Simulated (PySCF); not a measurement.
## Electronic structure of C4H15NOSi3 (SMILES O=CCCC([SiH3])([SiH3])N[SiH3]) in real space

```xyz
24

O     1.6636    3.0981   -0.6689
C     2.1939    2.2180   -0.0519
C     1.6914    0.8144    0.0981
C     0.4547    0.5239   -0.7483
C    -0.3459   -0.6879   -0.2758
Si    0.7556   -2.2551   -0.1456
Si   -1.8010   -0.9747   -1.5039
N    -0.8658   -0.4423    1.0765
Si   -1.5512    1.0064    1.7071
H     3.1463    2.3990    0.4899
H     1.4533    0.6717    1.1562
H     2.5094    0.1294   -0.1385
H    -0.1851    1.4106   -0.7277
H     0.7599    0.3691   -1.7858
H     1.5188   -2.4312   -1.3817
H    -0.1183   -3.4117    0.0745
H     1.6625   -2.1571    1.0004
H    -2.5948    0.2470   -1.6187
H    -1.2594   -1.3498   -2.8103
H    -2.6368   -2.0546   -0.9738
H    -1.2761   -1.2871    1.4473
H    -0.5271    2.0523    1.7382
H    -1.9337    0.6102    3.0632
H    -2.7261    1.5212    0.9872
```

Geometry: GFN2-xTB.

The calculation used PySCF, PBE0/pcSseg-1, SCF density, gas phase, non-relativistic.

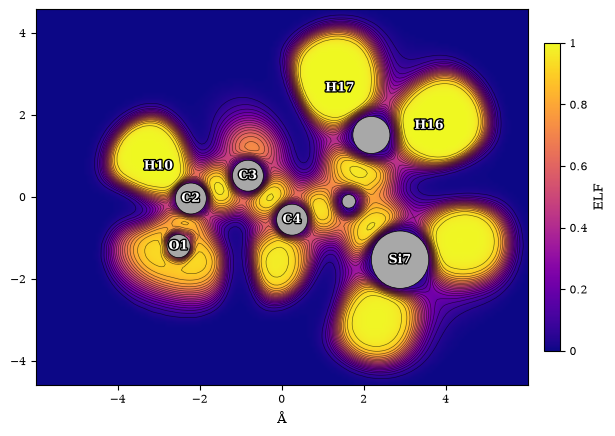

Figure 1. ELF on the plane of atoms O1, C2 and C3. Grey discs cover the atomic cores.

**Interpret the plot.**

- Atoms in the plane: O, C, Si and H.
- C–O (1.20 Å): the ELF peaks at about 0.85 between the atoms (a multiple bond).
- C–C (1.50 Å): the ELF peaks at about 0.95 between the atoms (localised, covalent bonding).
- C–H (1.11 Å): the ELF climbs to about 1 towards the hydrogen, as it does in any bond to H: an ordinary covalent bond to hydrogen.
- The ELF also peaks beside O1, away from the bonds: lone-pair regions.

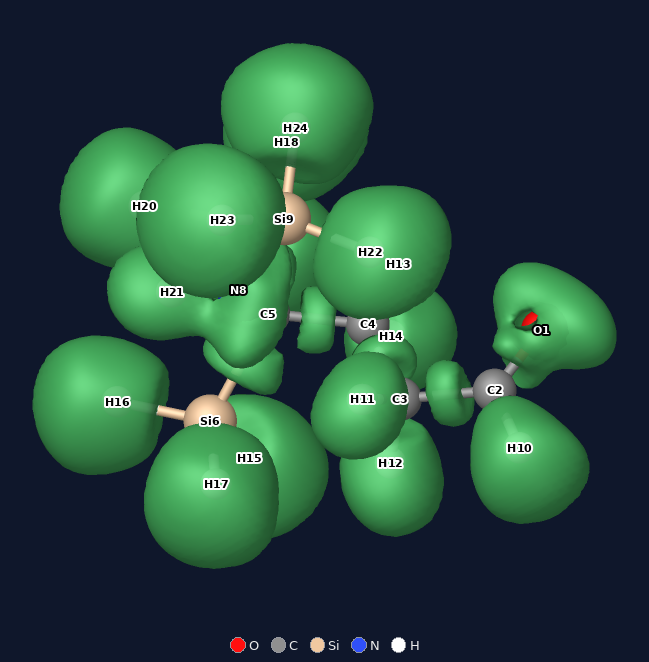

Figure 2. Isosurface of the ELF at 0.75 (green), seen at an oblique angle. Core shells and regions of very low density are left out.

**Identify the bonds, lone pairs and shells in this picture.**

At this value the surface marks out three regions between bonded C–C atoms (shared pairs), 14 regions around hydrogen nuclei, one region on C in which the atom's valence shell and bonds are merged, one region on O in which the atom's valence shell and bonds are merged and one joined region spread over several atoms (H, N), in which their bonds and any lone pairs are merged.


 C–N (1.47 Å): the ELF peaks at about 0.90 between the atoms: a shared electron pair.

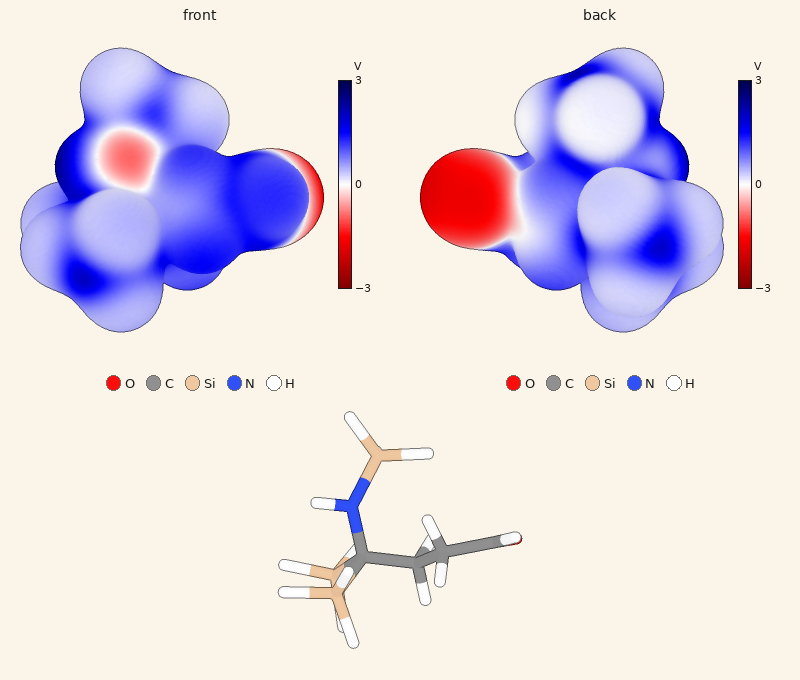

Figure 3. The molecular electrostatic potential painted on the density surface at 0.004 e/bohr³, seen from the front and from behind; the colour scale runs from red (negative) to blue (positive). The bare structure is drawn below in the same view.

**Describe the electrostatic potential map.**

The most negative region (about −1.8 V) lies over O1, the most positive (about +2.2 V) over H21. O1 is a likely acceptor of a hydrogen bond.

**How polar is the molecule by this calculation?**

Its dipole moment is 2.53 D.

Time and hardware: the PBE0/pcSseg-1 NMR shielding run behind this (24 atoms in its input) took 3.3 min (wall time) on one thread of Intel Xeon at 2.5 GHz, with a peak memory of 1.2 GiB. The host was shared, so the time is rough.
